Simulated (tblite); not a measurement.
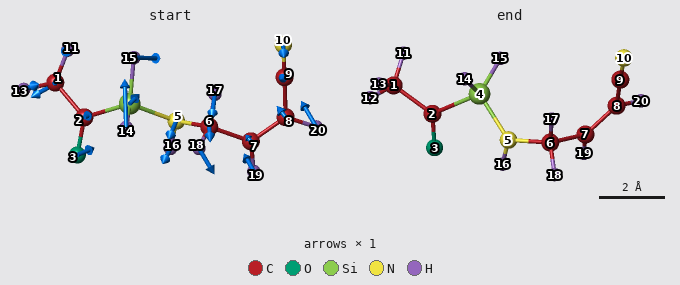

The structure of C6H10N2OSi before (left) and after (right) a relaxation, at one scale. The blue arrows give the displacements, at their true length.

The picture is a ball-and-stick view, seen at a tilt.

Theory: GFN2-xTB geometry optimisation, gas phase in tblite 0.8.0. 

Summarise the run.

Answer. The largest moves after the best rigid fit, 1.56 Å, are those of H14 and H15. By element the largest moves are H 1.56 Å, N 0.96 Å, O 0.83 Å, C 0.59 Å, Si 0.57 Å. Near-neighbour distances that change, for instance: Si4–N5 1.786 → 1.709 Å, C2–Si4 1.849 → 1.920 Å, C8–C9 1.439 → 1.409 Å, C1–H11 1.116 → 1.087 Å. Bond angles that change, for instance: Si4–N5–C6 105.7° → 124.9°, N5–Si4–H15 107.4° → 117.0°, C6–C7–H19 121.8° → 115.5°. Among other motions, groups turn about C2–Si4 by about 75°, C1–C2 by about 50°. After 205 geometry steps the energy has fallen by 0.678 eV. Cost: 3.4 s on 1 thread of Arm Neoverse N1 (shared host).
